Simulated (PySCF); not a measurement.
## Run report: BSi3PNH11, NMR shielding calculation

BSi3PNH11, SMILES [SiH3]PBN([SiH3])[SiH3], computed with GIAO PBE0/pcSseg-1 NMR shielding, non-relativistic, gas phase (PySCF 2.14.0).

The geometry comes from this level: GFN2-xTB. Figures and captions count atoms from 1; the log counts them from 0 in places.

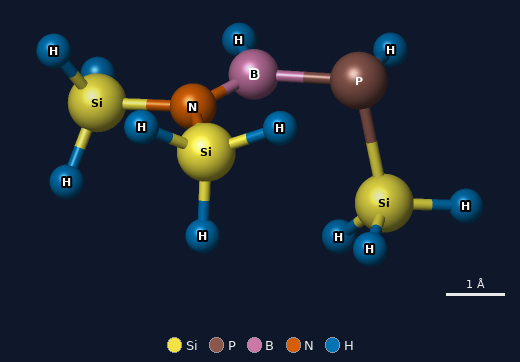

**Figure 1.** The structure as given in the input (ball-and-stick view, seen at a tilt).

Input:
```
{"job": {"kind": "nmr", "xc": "PBE0", "basis": "pcSseg-1"}, "charge": 0, "multiplicity": 1}
Si     2.495925     1.039426     0.530439
P      1.171321     1.423563    -1.207557
B      0.133243    -0.151782    -1.202638
N     -0.892624    -0.396958    -0.275270
Si    -1.405083     0.766802     0.938899
Si    -1.762410    -1.925648    -0.280679
H      2.791202    -0.371383     0.819559
H      3.763231     1.710926     0.236876
H      1.859530     1.634937     1.707182
H      2.087881     1.032289    -2.166616
H      0.347857    -0.945820    -2.042028
H     -2.866814     0.691869     0.984429
H     -0.823593     0.340944     2.216748
H     -0.958250     2.099124     0.547771
H     -1.718708    -2.442853     1.088994
H     -3.136774    -1.654021    -0.706579
H     -1.092932    -2.839386    -1.199439
```

The first line tells a small driver script what to run in PySCF; the rest is the geometry in Å.

Launched with:
```bash
OMP_NUM_THREADS=1 python <driver script> task.json out
```

Log:
```
coarse grid: 15464 points
cycle   1  E = -1295.3729932867  dE =  2.186e-01  |g| = 4.067e-01  |ddm| = 3.681e+00
cycle   2  E = -1295.3314527503  dE =  4.154e-02  |g| = 5.890e-01  |ddm| = 8.538e-01
cycle   3  E = -1295.4099953389  dE = -7.854e-02  |g| = 7.701e-02  |ddm| = 5.537e-01
cycle   4  E = -1295.4112909411  dE = -1.296e-03  |g| = 2.533e-02  |ddm| = 1.067e-01
cycle   5  E = -1295.4114656568  dE = -1.747e-04  |g| = 5.384e-03  |ddm| = 3.806e-02
cycle   6  E = -1295.4114738878  dE = -8.231e-06  |g| = 1.527e-03  |ddm| = 9.977e-03
final grid: 129000 points
cycle   7  E = -1295.4410637201  dE = -1.949e-05  |g| = 6.146e-03  |ddm| = 2.573e-02
cycle   8  E = -1295.4410517056  dE =  1.201e-05  |g| = 9.219e-03  |ddm| = 1.664e-02
cycle   9  E = -1295.4410737203  dE = -2.201e-05  |g| = 1.046e-03  |ddm| = 9.895e-03
cycle  10  E = -1295.4410739466  dE = -2.263e-07  |g| = 2.394e-04  |ddm| = 9.953e-04
cycle  11  E = -1295.4410739618  dE = -1.523e-08  |g| = 3.659e-05  |ddm| = 3.356e-04
cycle  12  E = -1295.4410739621  dE = -3.351e-10  |g| = 1.176e-05  |ddm| = 6.504e-05
```

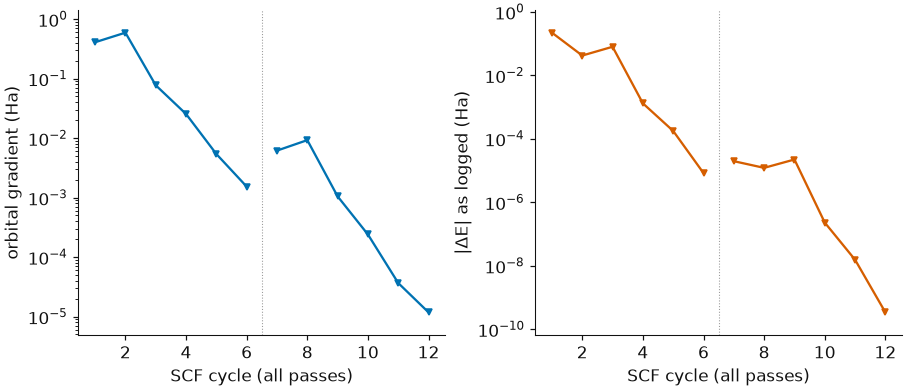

**Figure 2.** Convergence of the self-consistent field: orbital gradient and size of the energy change against the SCF cycle. The dotted line marks the change from a coarse to the final integration grid. The first 6 cycles use a coarse grid, the final grid takes over at cycle 7, and the field converges after 12 cycles in all.

```
converged SCF energy = -1295.4410739621

GIAO shielding tensors (ppm)
atom      isotropic    diamagn.    paramagn.     s11        s22        s33       span
  0 Si     442.971     880.522    -437.551    418.241    439.467    471.207     52.966
  1 P      586.238     970.705    -384.467    525.031    562.454    671.228    146.197
  2 B       44.735     198.594    -153.859    -12.511     36.575    110.141    122.653
  3 N      153.401     330.438    -177.038     32.214    148.203    279.785    247.571
  4 Si     402.644     881.599    -478.955    369.917    378.996    459.018     89.101
  5 Si     384.264     879.840    -495.576    319.458    374.371    458.963    139.505
  6 H       27.710      30.001      -2.290     24.104     25.976     33.051      8.947
  7 H       27.680      28.994      -1.315     23.930     25.073     34.037     10.107
  8 H       27.621      30.020      -2.399     24.031     26.398     32.433      8.401
  9 H       30.259      31.974      -1.716     24.611     27.132     39.033     14.422
 10 H       25.049      32.698      -7.649     22.185     23.242     29.720      7.536
 11 H       27.040      29.977      -2.937     23.353     25.641     32.127      8.774
 12 H       27.025      31.151      -4.126     24.077     25.291     31.707      7.630
 13 H       26.390      30.716      -4.326     22.001     28.129     29.039      7.037
 14 H       26.867      29.348      -2.481     23.440     25.453     31.708      8.268
 15 H       26.837      28.890      -2.053     23.327     25.026     32.159      8.832
 16 H       26.869      29.264      -2.395     23.514     25.908     31.186      7.672
```

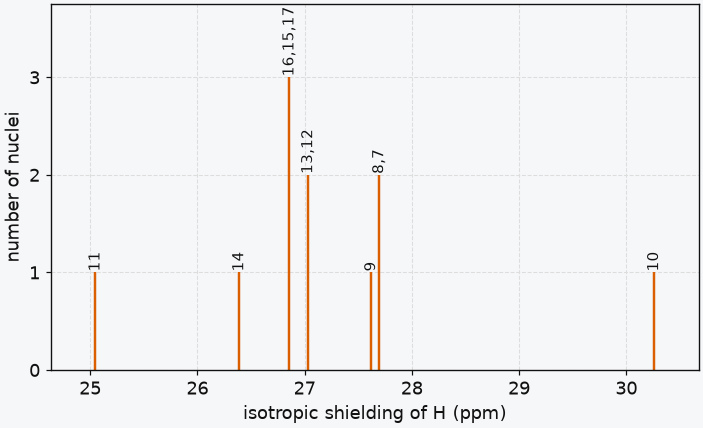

**Figure 3.** Isotropic shieldings of the hydrogen nuclei in this fixed geometry, labelled by atom number; shielding grows to the right, so chemical shift grows to the left. The least shielded is H11 (25.0 ppm), the most shielded H10 (30.3 ppm).

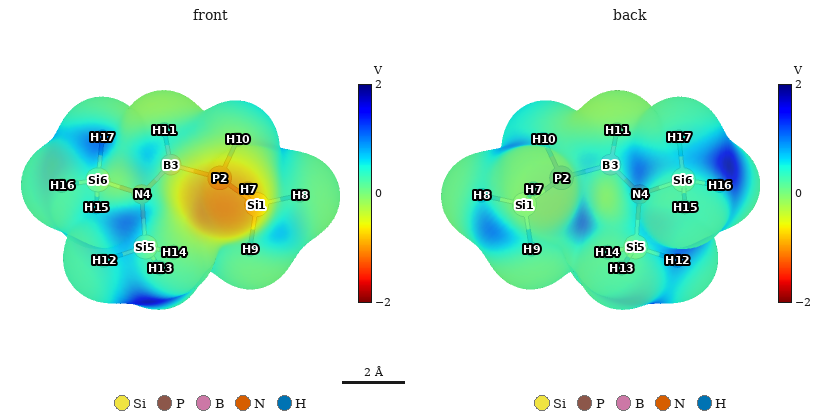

**Figure 4.** The molecular electrostatic potential painted on the density surface at 0.002 e/bohr³, seen face on and from behind; red is negative and blue positive. Its dipole moment is 1.45 D.

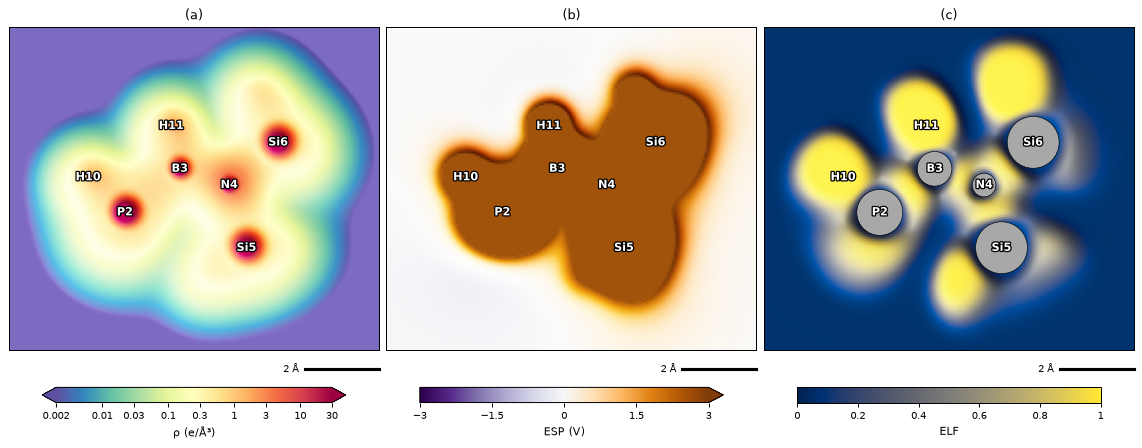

**Figure 5.** (a) electron density; (b) molecular electrostatic potential; (c) electron localisation function on the plane of atoms N4, B3 and H11. Grey discs, where drawn, cover atomic cores. The section cuts through P, B, N, Si and H sites. P–H (1.38 Å): ρ at the midpoint is about 1.1 e/Å³; the ELF climbs to about 1 towards the hydrogen.

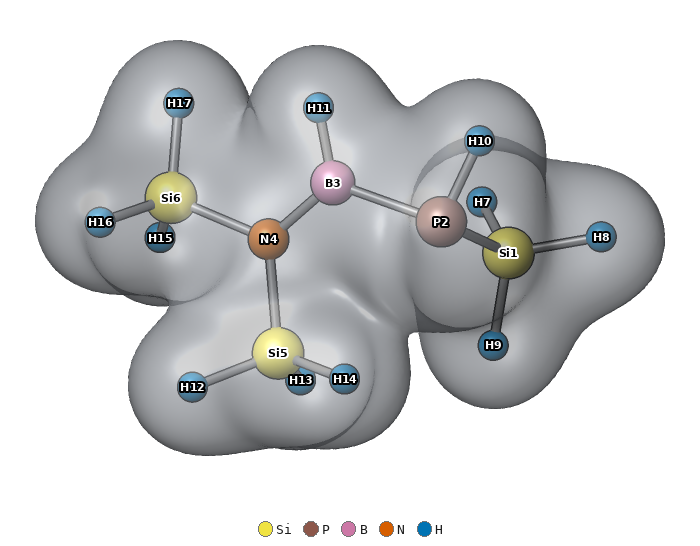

**Figure 6.** Isosurface of the total electron density at 0.05 e/Å³ (grey), seen face on. At this value the surface is in one piece. On the grid the lowest density along these lines, outside the cores, is 1.5 e/Å³ (B–N, 1.40 Å), 0.84 e/Å³ (Si–N, 1.76 Å), 1 e/Å³ (B–P, 1.89 Å) and 0.65 e/Å³ (Si–P, 2.22 Å).

Summary:

```json
{"quantity": "outcome", "value": "converged"}
{"quantity": "total energy", "value": "−1295.441074 hartree"}
{"quantity": "HOMO", "value": "−6.96 eV"}
{"quantity": "LUMO", "value": "−0.63 eV"}
{"quantity": "dipole moment", "value": "1.45 D"}
{"quantity": "isotropic shielding, Si", "value": "384.3 to 443.0 ppm"}
{"quantity": "isotropic shielding, P", "value": "586.2 ppm"}
{"quantity": "isotropic shielding, B", "value": "44.7 ppm"}
{"quantity": "isotropic shielding, N", "value": "153.4 ppm"}
{"quantity": "isotropic shielding, H", "value": "25.0 to 30.3 ppm"}
{"quantity": "hardware", "value": "1 CPU thread, shared host"}
{"quantity": "wall time", "value": "35 s"}
{"quantity": "peak memory", "value": "0.83 GiB"}
```

Hardware: one thread of Arm Neoverse V1. The machine was shared with other jobs.
